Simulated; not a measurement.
# H6Si2: molecular dynamics

Aim: follow the molecule's vibrations and see whether its bonds hold. The start is relaxed first. Runs: 40 steps of 2.5 fs at constant energy (fourth-order Milne integrator), with velocities drawn for 700 K; 150 steps of 1 fs under a Nosé-Hoover thermostat at 1500 K. SMILES of the start: [SiH3][SiH3].

Method: RKS revPBE-D4/def2-SVP.

## (1) The system as given

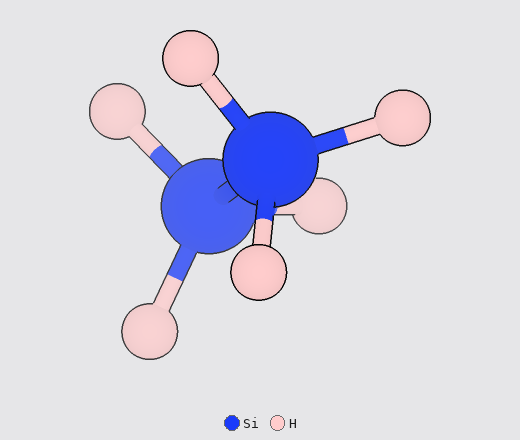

Start, viewed from a free direction; silicon blue, hydrogen pink.

As a file:

```xyz
8

Si    0.0000    0.0000    0.0000
H     0.0000    0.0000    1.4600
H     1.3768    0.0000   -0.4862
H    -0.6877    1.1914   -0.4862
Si   -1.0456   -1.8115   -0.7393
H    -1.7029   -2.4846    0.3772
H    -2.0454   -1.4265   -1.7311
H    -0.0777   -2.7173   -1.3511
```

## (2) Preparing the start

Input file input.yaml:

```yaml
crystal:
  periodic: [false, false, false]
  atoms:
    - { symbol: Si, position_ang: [0.0, 0.0, 0.0] }
    - { symbol: H, position_ang: [0.0, 0.0, 1.46] }
    - { symbol: H, position_ang: [1.3768, 0.0, -0.4862] }
    - { symbol: H, position_ang: [-0.6877, 1.1914, -0.4862] }
    - { symbol: Si, position_ang: [-1.0456, -1.8115, -0.7393] }
    - { symbol: H, position_ang: [-1.7029, -2.4846, 0.3772] }
    - { symbol: H, position_ang: [-2.0454, -1.4265, -1.7311] }
    - { symbol: H, position_ang: [-0.0777, -2.7173, -1.3511] }
basis:
  gaussian: { orbitals: def2-SVP }
hamiltonian:
  xc: revpbe
  dispersion: d4
relax:
  f_tol: 0.02
  max_steps: 40
```

On the command line:

```bash
dft run input.yaml --threads 1 --pin off --max-ram 2048MiB --backend cpu --events-out ev --progress --plain --runs-dir out
```

The program printed (excerpt; [...] marks lines left out):

```text
Warning: RAYON_NUM_THREADS=1 ignored (pool sized by the plan → 1); use --threads N
[...]
Functional definition: revPBE
[...]
740 factors; their error is unknown
[...]
mean field -15843.89809858 eV, -582.2525157430 hartree, gradient 4.4e-5 eV, S^2 0.000000; 0 other end points of the search recorded, 0 dependent functions left out
[...]
reference -15843.89813926 eV, -582.2525172381 hartree; 17, 17 occupied and 49, 49 virtual orbitals, 740 factors
relax step   1: F+E_penalty+E_count = -15844.29106686 eV  Δ(F+E_penalty+E_count) = +0.000e0 eV  max|allowed force component| = 8.784e-1 eV/Å  Δτ_max = 0.0000 Å  (20 SCF iters, accepted)
[...]
relax step   4: F+E_penalty+E_count = -15844.56505425 eV  Δ(F+E_penalty+E_count) = -8.678e-3 eV  max|allowed force component| = 2.755e-2 eV/Å  Δτ_max = 0.1318 Å  (22 SCF iters, accepted)
[...]
relax step   7: F+E_penalty+E_count = -15844.57255227 eV  Δ(F+E_penalty+E_count) = -6.839e-3 eV  max|allowed force component| = 8.934e-2 eV/Å  Δτ_max = 0.0928 Å  (23 SCF iters, accepted)
[...]
relax step  10: F+E_penalty+E_count = -15844.58923105 eV  Δ(F+E_penalty+E_count) = -5.586e-3 eV  max|allowed force component| = 1.008e-1 eV/Å  Δτ_max = 0.0626 Å  (23 SCF iters, accepted)
[...]
relax step  13: F+E_penalty+E_count = -15844.59376311 eV  Δ(F+E_penalty+E_count) = -3.975e-4 eV  max|allowed force component| = 2.189e-2 eV/Å  Δτ_max = 0.0498 Å  (23 SCF iters, accepted)
[...]
relax step  14: F+E_penalty+E_count = -15844.59416380 eV  Δ(F+E_penalty+E_count) = -4.007e-4 eV  max|allowed force component| = 2.126e-3 eV/Å  Δτ_max = 0.0089 Å  (19 SCF iters, accepted)
740 factors; their error is unknown
mean field -15844.22220904 eV, -582.2644265826 hartree, gradient 1.2e-5 eV, S^2 0.000000; 1 other end points of the search recorded, 0 dependent functions left out
[...]
reference -15844.22225092 eV, -582.2644281219 hartree; 17, 17 occupied and 49, 49 virtual orbitals, 740 factors
Total energy: -15844.59420569 eV, -582.2780972074 hartree
Atom 0 at     0.032569     0.055451     0.023160 Å, force    -0.000419     0.002126     0.000863 eV/Å
Atom 1 at     0.581053    -0.186595     1.404785 Å, force    -0.000698    -0.000495     0.000573 eV/Å
Atom 2 at     1.173703     0.408007    -0.894424 Å, force    -0.001045     0.000406    -0.000819 eV/Å
Atom 3 at    -0.921342     1.219763     0.078396 Å, force     0.001759    -0.000089     0.000684 eV/Å
Atom 4 at    -1.078143    -1.867844    -0.761877 Å, force     0.000636    -0.001905    -0.000864 eV/Å
Atom 5 at    -2.213967    -2.226719     0.159791 Å, force     0.000040     0.001109     0.000541 eV/Å
Atom 6 at    -1.633689    -1.620206    -2.139752 Å, force     0.000757    -0.001563    -0.000141 eV/Å
Atom 7 at    -0.122684    -3.030358    -0.826779 Å, force    -0.001029     0.000411    -0.000838 eV/Å
Dipole moment:    -0.000002    -0.000111     0.000141 e Å
```

Wall time 17 s (1 thread of Arm Neoverse V2, shared host); peak memory 0.11 GiB.

The steps of the relaxation:

| step | energy from step 1 (eV) | largest force component (eV/Å) |
| --- | --- | --- |
| 1 | 0.0000 | 0.8784 |
| 2 | -0.2481 | 0.2382 |
| 3 | -0.2653 | 0.0235 |
| 4 | -0.2740 | 0.0276 |
| 5 | -0.2746 | 0.0129 |
| 6x | -0.2694 | 0.3959 |
| 7 | -0.2815 | 0.0893 |
| 8 | -0.2876 | 0.1301 |
| 9 | -0.2926 | 0.1553 |
| 10 | -0.2982 | 0.1008 |
| 11x | -0.2967 | 0.0961 |
| 12 | -0.3023 | 0.0335 |
| 13 | -0.3027 | 0.0219 |
| 14 | -0.3031 | 0.0021 |

Step 1 is the start. 2 steps were tried and not accepted (6, 11; marked x where the table lists them).

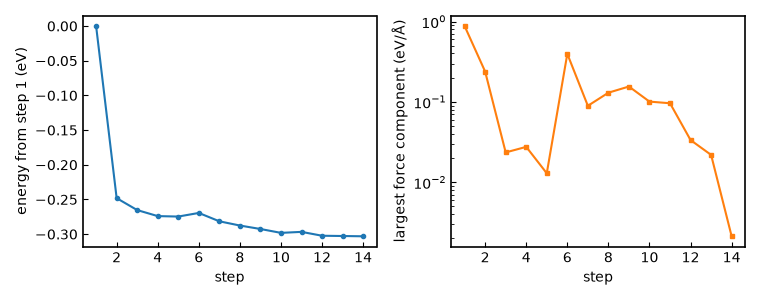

How energy and force went from step to step.

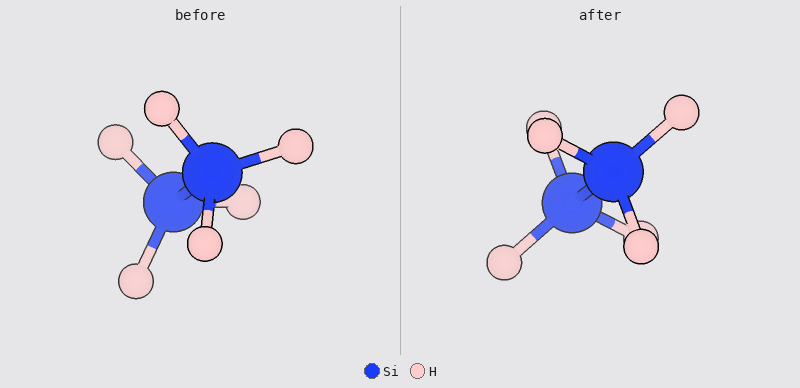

The structure before (left) and after (right), drawn at the same scale.

After: Bond lengths: Si1–H2 1.506 Å, Si1–H3 1.506 Å, Si1–H4 1.506 Å, Si1–Si5 2.356 Å, Si5–H6 1.506 Å, Si5–H7 1.506 Å, Si5–H8 1.506 Å. Angles: H2–Si1–H3 108.7°, H2–Si1–H4 108.7°, H2–Si1–Si5 110.3°, H3–Si1–H4 108.7°, H3–Si1–Si5 110.2°, H4–Si1–Si5 110.2°, Si1–Si5–H6 110.3°, Si1–Si5–H7 110.2°, Si1–Si5–H8 110.2°, H6–Si5–H7 108.7°, H6–Si5–H8 108.7°, H7–Si5–H8 108.8°.

## (3) Run 1

40 steps of 2.5 fs at constant energy (fourth-order milne integrator), with velocities drawn for 700 K, from the relaxed start.

Input file input.yaml:

```yaml
crystal:
  periodic: [false, false, false]
  atoms:
    - { symbol: Si, position_ang: [0.032569, 0.055451, 0.02316] }
    - { symbol: H, position_ang: [0.581053, -0.186595, 1.404785] }
    - { symbol: H, position_ang: [1.173703, 0.408007, -0.894424] }
    - { symbol: H, position_ang: [-0.921342, 1.219763, 0.078396] }
    - { symbol: Si, position_ang: [-1.078143, -1.867844, -0.761877] }
    - { symbol: H, position_ang: [-2.213967, -2.226719, 0.159791] }
    - { symbol: H, position_ang: [-1.633689, -1.620206, -2.139752] }
    - { symbol: H, position_ang: [-0.122684, -3.030358, -0.826779] }
basis:
  gaussian: { orbitals: def2-SVP }
hamiltonian:
  xc: revpbe
  dispersion: d4
md:
  timestep: 2.5
  n_steps: 40
  ensemble: nve_milne
  temperature: 700.0
  initial_velocities: maxwell_boltzmann
  seed: 749171
```

On the command line:

```bash
dft run input.yaml --threads 1 --pin off --max-ram 2048MiB --backend cpu --events-out ev --progress --plain --runs-dir out
```

The program printed (excerpt; [...] marks lines left out):

```text
Warning: RAYON_NUM_THREADS=1 ignored (pool sized by the plan → 1); use --threads N
[...]
[... 1 set-up line as earlier in the session ...]
[...]
740 factors; their error is unknown
[...]
mean field -15844.22220899 eV, -582.2644265810 hartree, gradient 5.1e-5 eV, S^2 0.000000; 0 other end points of the search recorded, 0 dependent functions left out
[...]
reference -15844.22225088 eV, -582.2644281203 hartree; 17, 17 occupied and 49, 49 virtual orbitals, 740 factors
md step     0: t =     0.00 fs  T =   700.0 K  F+E_penalty+E_count = -15844.59416381 eV  E_kin = 0.542892 eV  conserved = -15844.05127182 eV  (20 SCF iters)
[...]
md step    10: t =    25.00 fs  T =   495.9 K  F+E_penalty+E_count = -15844.36990305 eV  E_kin = 0.384600 eV  conserved = -15843.98530268 eV  (25 SCF iters, 7 dispersion substeps)
[...]
md step    40: t =   100.00 fs  T =   119.3 K  F+E_penalty+E_count = -15844.10460293 eV  E_kin = 0.092555 eV  conserved = -15844.01204757 eV  (23 SCF iters, 7 dispersion substeps)
Total energy: -15844.10464556 eV, -582.2601062046 hartree
Atom 0 at     0.054133     0.091399     0.065397 Å, force     0.709176     0.705068    -0.878409 eV/Å
Atom 1 at     0.561222     0.191898     1.593921 Å, force    -0.594473    -0.275531    -1.330149 eV/Å
Atom 2 at     1.308294     0.304889    -0.908029 Å, force    -0.747382    -0.256388     0.889999 eV/Å
Atom 3 at    -0.797462     1.354023    -0.343060 Å, force     0.320794    -0.782055     0.537728 eV/Å
Atom 4 at    -1.098713    -1.910378    -0.801662 Å, force     0.811997     0.406472     1.747633 eV/Å
Atom 5 at    -2.027528    -2.311856     0.279268 Å, force    -0.282927    -0.189649     0.483986 eV/Å
Atom 6 at    -2.000816    -1.703903    -1.899733 Å, force    -0.502861     0.442488    -1.262108 eV/Å
Atom 7 at    -0.208352    -3.087667    -1.008665 Å, force     0.285677    -0.050405    -0.188680 eV/Å
Dipole moment:    -0.018019    -0.048546    -0.000043 e Å
```

Run time: 51 s. Hardware: 1 thread of Arm Neoverse V2, shared host; peak memory 0.1 GiB.

## (4) What the atoms did

The trajectory, every 3 steps (energies from step 0):

| time (fs) | T (K) | potential energy change (meV/atom) | total energy change (meV/atom) |
| --- | --- | --- | --- |
| 0.0 | 700 | 0.0 | 0.00 |
| 7.5 | 463 | 25.3 | 2.29 |
| 15.0 | 410 | 29.5 | 1.39 |
| 22.5 | 448 | 28.5 | 4.11 |
| 30.0 | 401 | 30.3 | 1.24 |
| 37.5 | 352 | 38.2 | 4.41 |
| 45.0 | 205 | 50.1 | 2.18 |
| 52.5 | 321 | 40.2 | 3.44 |
| 60.0 | 205 | 44.2 | -3.73 |
| 67.5 | 102 | 63.9 | 5.99 |
| 75.0 | 283 | 39.7 | -0.72 |
| 82.5 | 408 | 34.0 | 5.65 |
| 90.0 | 446 | 32.3 | 7.65 |
| 97.5 | 235 | 41.4 | -3.70 |
| 100.0 | 119 | 61.2 | 4.90 |

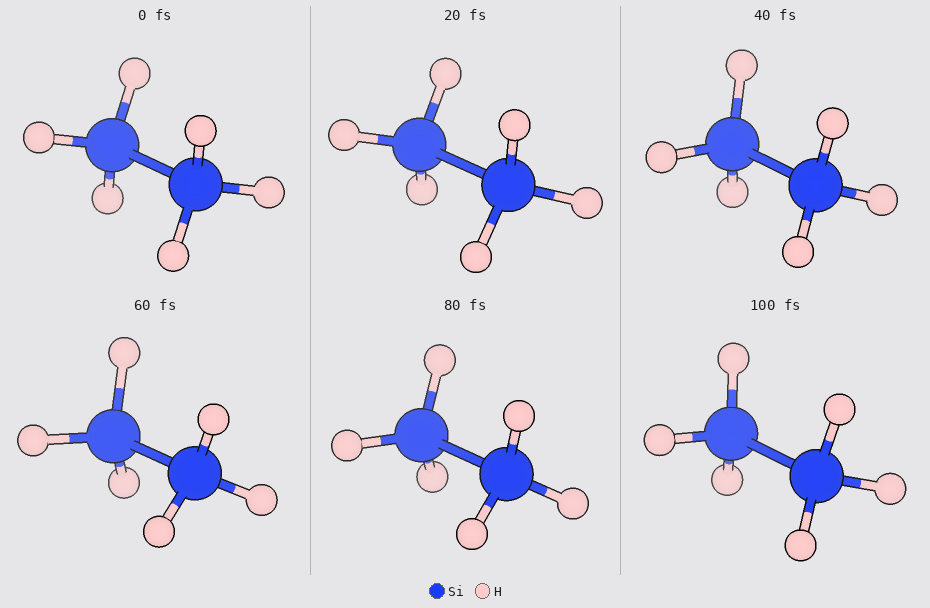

Six frames of the run, seen from a free direction. Sticks join atoms within a bonding distance in each frame.

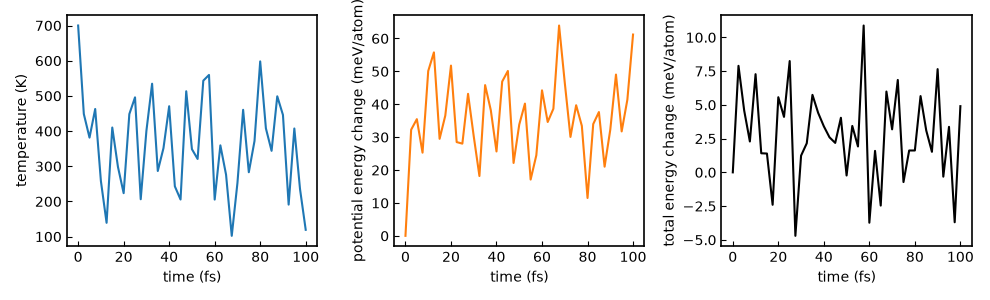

Traces against time; each panel has its own scale.

## (5) Frames from the trajectory

Positions (Å) and forces (eV/Å):

```xyz
8
time_fs=12.5 T=139 dE=0.4462
Si    0.066    0.103    0.018   -1.505   -1.752   -0.328
H     0.395   -0.212    1.366    0.644   -0.194    1.653
H     1.251    0.438   -0.721    0.950    0.300   -0.817
H    -0.936    1.151    0.094   -0.581    0.899   -0.169
Si   -1.110   -1.917   -0.751    0.390    1.177   -1.182
H    -2.288   -2.412    0.117    0.505    0.262   -0.410
H    -1.511   -1.360   -2.190   -0.149   -0.671    1.006
H    -0.084   -2.993   -1.061   -0.255   -0.020    0.247
8
time_fs=25.0 T=496 dE=0.2243
Si    0.063    0.100    0.037   -0.643   -0.744   -0.040
H     0.484   -0.042    1.457    0.025   -0.084    0.313
H     1.266    0.466   -0.736    0.456   -0.139   -0.424
H    -0.833    1.279   -0.090   -0.356    0.174    0.036
Si   -1.099   -1.914   -0.768   -0.814    0.417   -0.747
H    -2.268   -2.470    0.077    0.589    0.384    0.013
H    -1.875   -1.510   -2.105    0.795   -0.290    0.861
H    -0.173   -3.091   -1.030   -0.052    0.282   -0.012
8
time_fs=37.5 T=352 dE=0.3055
Si    0.040    0.070    0.052    0.804    0.636   -0.409
H     0.550    0.117    1.578   -0.551   -0.242   -1.317
H     1.296    0.208   -0.909   -0.731    0.036    0.783
H    -0.848    1.327   -0.232    0.433   -0.669    0.270
Si   -1.089   -1.885   -0.790    0.525    0.132    1.258
H    -1.978   -2.262    0.350   -0.326   -0.198    0.048
H    -1.884   -1.693   -2.005   -0.339    0.309   -0.592
H    -0.159   -3.039   -1.007    0.185   -0.005   -0.042
8
time_fs=50.0 T=349 dE=0.2707
Si    0.022    0.039    0.025    0.647    0.596    0.030
H     0.372   -0.066    1.553   -0.207    0.032   -0.955
H     1.342    0.079   -0.821   -0.672    0.323    0.576
H    -0.886    1.276   -0.207    0.576   -0.442    0.122
Si   -1.076   -1.851   -0.769    1.103   -0.066    1.207
H    -1.878   -2.229    0.401   -0.629   -0.454    0.313
H    -1.834   -1.629   -1.954   -0.929    0.280   -1.254
H    -0.037   -2.887   -1.033    0.113   -0.268   -0.039
8
time_fs=62.5 T=359 dE=0.2769
Si    0.017    0.020   -0.013   -0.102    0.660    0.169
H     0.183   -0.283    1.391    0.268   -0.019    1.278
H     1.338    0.322   -0.560    0.737   -0.150   -0.492
H    -0.734    1.281   -0.148   -0.494    0.411   -0.030
Si   -1.061   -1.829   -0.728   -0.829   -1.054   -1.153
H    -2.059   -2.509    0.184    0.257    0.258    0.246
H    -1.909   -1.504   -1.949    0.263   -0.103    0.019
H    -0.006   -2.851   -1.087   -0.100   -0.003   -0.034
8
time_fs=75.0 T=283 dE=0.3177
Si    0.031    0.047   -0.007   -0.521   -0.486    0.391
H     0.182   -0.229    1.412    0.250   -0.071    1.111
H     1.362    0.275   -0.530    0.906    0.076   -0.628
H    -0.778    1.254   -0.089   -0.528    0.752   -0.235
Si   -1.076   -1.854   -0.732   -0.867   -0.461   -1.580
H    -2.044   -2.541    0.276    0.477    0.526   -0.459
H    -1.843   -1.451   -2.093    0.454   -0.451    1.210
H    -0.045   -2.884   -1.179   -0.171    0.115    0.190
8
time_fs=87.5 T=499 dE=0.1682
Si    0.048    0.083    0.039    0.158   -0.419    0.216
H     0.379    0.017    1.586   -0.229   -0.020   -1.104
H     1.354    0.147   -0.773   -0.398    0.254    0.354
H    -0.867    1.276   -0.217    0.336   -0.160    0.053
Si   -1.095   -1.897   -0.781    0.042    0.656    0.458
H    -1.958   -2.286    0.413   -0.004   -0.179   -0.412
H    -1.931   -1.573   -2.023    0.206   -0.119    0.403
H    -0.087   -2.970   -1.106   -0.112   -0.015    0.033
8
time_fs=100.0 T=119 dE=0.4896
Si    0.054    0.091    0.065    0.709    0.705   -0.878
H     0.561    0.192    1.594   -0.595   -0.276   -1.330
H     1.308    0.305   -0.908   -0.747   -0.256    0.890
H    -0.797    1.354   -0.343    0.321   -0.782    0.538
Si   -1.099   -1.910   -0.802    0.812    0.406    1.748
H    -2.027   -2.312    0.279   -0.283   -0.190    0.484
H    -2.001   -1.704   -1.900   -0.503    0.443   -1.262
H    -0.208   -3.088   -1.009    0.286   -0.050   -0.189
```

On run 1: The temperature starts at 700 K and averages 349 K in the second half, where it ranges from 102 to 598 K. About half is expected from a start at a minimum: kinetic energy passes into potential energy until both shares match. The total energy strays from its start by at most 10.88 meV/atom, 31 % of the mean kinetic energy, which is poor: the step of 2.5 fs is too long for the fastest motion. No bond forms or breaks.

## (6) Run 2

150 steps of 1 fs under a Nosé-Hoover thermostat at 1500 K, from the relaxed start.

input.yaml, as its differences from that of step 3:

```diff
@@ -17,7 +17,8 @@
 md:
-  timestep: 2.5
-  n_steps: 40
-  ensemble: nve_milne
-  temperature: 700.0
+  timestep: 1.0
+  n_steps: 150
+  ensemble: nvt_nose_hoover
+  temperature: 1500.0
   initial_velocities: maxwell_boltzmann
-  seed: 749171
+  seed: 500361
+  nose_hoover: { tau: 50.0, chain_length: 5 }
```

On the command line:

```bash
dft run input.yaml --threads 1 --pin off --max-ram 2048MiB --backend cpu --events-out ev --progress --plain --runs-dir out
```

The program printed (excerpt; [...] marks lines left out):

```text
Warning: RAYON_NUM_THREADS=1 ignored (pool sized by the plan → 1); use --threads N
[...]
[... 1 set-up line as earlier in the session ...]
[...]
740 factors; their error is unknown
[...]
mean field -15844.22220899 eV, -582.2644265810 hartree, gradient 5.1e-5 eV, S^2 0.000000; 0 other end points of the search recorded, 0 dependent functions left out
[...]
reference -15844.22225088 eV, -582.2644281203 hartree; 17, 17 occupied and 49, 49 virtual orbitals, 740 factors
md step     0: t =     0.00 fs  T =  1500.0 K  F+E_penalty+E_count = -15844.59416381 eV  E_kin = 1.163340 eV  conserved = -15843.43082382 eV  (20 SCF iters)
[...]
md step    19: t =    19.00 fs  T =  1123.9 K  F+E_penalty+E_count = -15844.24868405 eV  E_kin = 0.871626 eV  conserved = -15843.41909630 eV  (25 SCF iters, 5 dispersion substeps)
[...]
md step    38: t =    38.00 fs  T =  1063.3 K  F+E_penalty+E_count = -15844.08135774 eV  E_kin = 0.824685 eV  conserved = -15843.42175251 eV  (25 SCF iters, 5 dispersion substeps)
[...]
md step    57: t =    57.00 fs  T =  1147.4 K  F+E_penalty+E_count = -15843.88059252 eV  E_kin = 0.889900 eV  conserved = -15843.41723749 eV  (25 SCF iters, 5 dispersion substeps)
[...]
md step    74: t =    74.00 fs  T =  1072.8 K  F+E_penalty+E_count = -15843.55959548 eV  E_kin = 0.832020 eV  conserved = -15843.41497762 eV  (26 SCF iters, 5 dispersion substeps)
md step    75: t =    75.00 fs  T =  1101.8 K  F+E_penalty+E_count = -15843.57227708 eV  E_kin = 0.854543 eV  conserved = -15843.41557685 eV  (25 SCF iters, 5 dispersion substeps)
```

## (7) The output, continued: dynamics from the start

The log, continued (excerpt; [...] marks lines left out):

```text
md step    76: t =    76.00 fs  T =  1136.1 K  F+E_penalty+E_count = -15843.58723677 eV  E_kin = 0.881146 eV  conserved = -15843.41433626 eV  (25 SCF iters, 5 dispersion substeps)
[...]
md step    94: t =    94.00 fs  T =  1318.4 K  F+E_penalty+E_count = -15843.56969086 eV  E_kin = 1.022524 eV  conserved = -15843.41391334 eV  (25 SCF iters, 5 dispersion substeps)
[...]
md step   112: t =   112.00 fs  T =  1668.3 K  F+E_penalty+E_count = -15843.75678237 eV  E_kin = 1.293855 eV  conserved = -15843.40993900 eV  (25 SCF iters, 5 dispersion substeps)
[...]
md step   130: t =   130.00 fs  T =  2332.7 K  F+E_penalty+E_count = -15844.21434468 eV  E_kin = 1.809127 eV  conserved = -15843.41781823 eV  (25 SCF iters, 5 dispersion substeps)
[...]
Total energy: -15844.05858490 eV, -582.2584135065 hartree
Atom 0 at     0.030550     0.070012     0.023188 Å, force     0.544169    -0.964944     0.691248 eV/Å
Atom 1 at     0.815929     0.764928    -1.127980 Å, force    -0.383099    -0.190887     0.788068 eV/Å
Atom 2 at    -1.016896     0.925246     0.772383 Å, force     0.677159    -0.126988    -0.340047 eV/Å
Atom 3 at     0.983627    -0.744079     1.060232 Å, force    -0.592142     1.246944    -0.795204 eV/Å
Atom 4 at    -1.071673    -1.870774    -0.765805 Å, force    -1.545435     0.427943     0.126821 eV/Å
Atom 5 at    -0.949502    -1.898626    -2.272268 Å, force    -0.105163    -0.197916     0.062073 eV/Å
Atom 6 at    -0.411954    -3.110452    -0.163340 Å, force    -0.343875     0.257588    -0.134466 eV/Å
Atom 7 at    -2.682146    -1.697203    -0.378349 Å, force     1.748387    -0.451740    -0.398493 eV/Å
Dipole moment:     0.045049     0.070467    -0.012877 e Å
```

Wall time 3.1 min (1 thread of Arm Neoverse V2, shared host); peak memory 0.11 GiB.

(Continued in part 2 of 2.)
